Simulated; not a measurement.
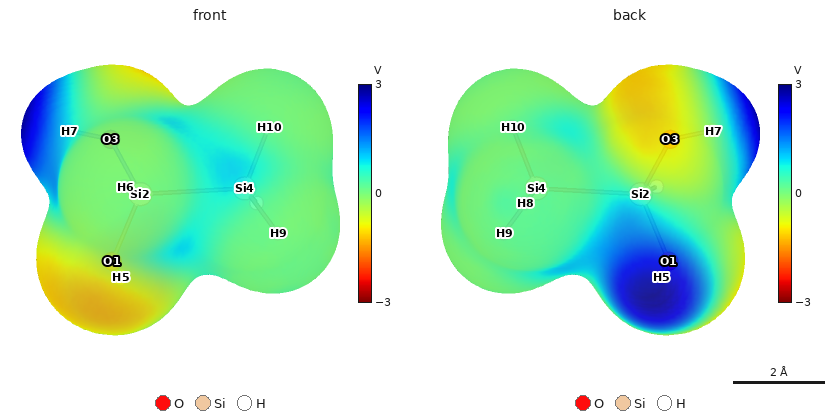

H6O2Si2 (SMILES O[SiH](O)[SiH3]). The electrostatic potential painted on the density surface at 0.002 e/bohr³, seen from the front and from behind; red is negative and blue positive.

Geometry: PBE0-D4/def2-TZVP.

Level of theory: RKS PBE0-D4/def2-TZVPP.

```xyz
10

O    -1.3063    0.3750   -1.4456
Si    0.0541    0.5909   -0.5413
O     1.4085    0.0064   -1.2741
Si   -0.0506   -0.5562    1.4999
H    -1.5948   -0.5255   -1.6034
H     0.1287    2.0679   -0.3968
H     1.6977    0.4335   -2.0829
H    -0.2703   -2.0094    1.2549
H    -1.1885   -0.0462    2.3129
H     1.2047   -0.3876    2.2792
```

Which sites attract a positive test charge, and which a negative one?

A positive charge is drawn to the negative regions and a negative charge to the positive ones. The most negative region (about −1.2 V) lies over O1, the most positive (about +2.7 V) over H5 and H7. O1 is a likely acceptor of a hydrogen bond.

Cost: the PBE0-D4/def2-TZVPP single point behind this (10 atoms in its input) took 3.6 s of wall time on 2 threads of AMD EPYC 7R13. Launch command: `dft run in.yaml --threads 2 --pin off --events-out ev --progress --plain --max-ram 22528MiB --backend cpu`. The host was shared, so the time is rough. The program was a development build.
